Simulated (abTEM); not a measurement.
# Intensity of 1 −1 1 against tilt in VH₂

VH₂ in the cubic space group Fm3̄m, with a = 4.226 Å. A beam of 300 keV electrons is tilted in steps through the Bragg condition of 1 −1 1 (1.0 on the axis, a tilt of 4.03 mrad), in a multislice simulation (abTEM) with the atoms at rest. It is also turned 46 mrad off the zone axis [110], so that at the Bragg condition 81 % or more of the intensity stays in the row of reflections through the direct beam and 1 −1 1.

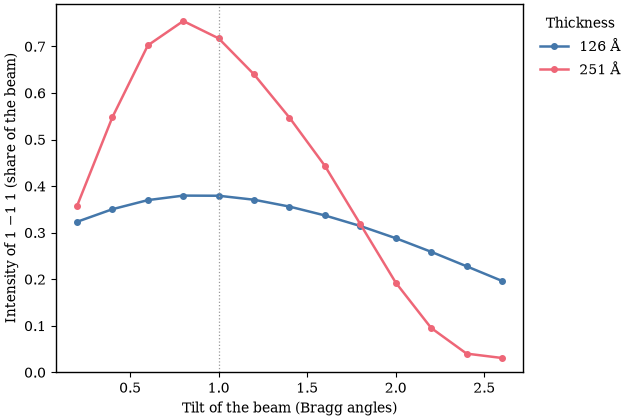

Behind 126 Å the curve is a single broad hump of 38 %. Behind 251 Å the highest value shown is 75 %, at 0.8 Bragg angles. The structure is taken as given: this run doesn't tell whether it is the form that the compound takes at room conditions.

The run (abTEM, rocking curves, VH2) took 79 s on 1 thread of Intel Xeon at 2.80GHz (Skylake/Cascade Lake), shared host.
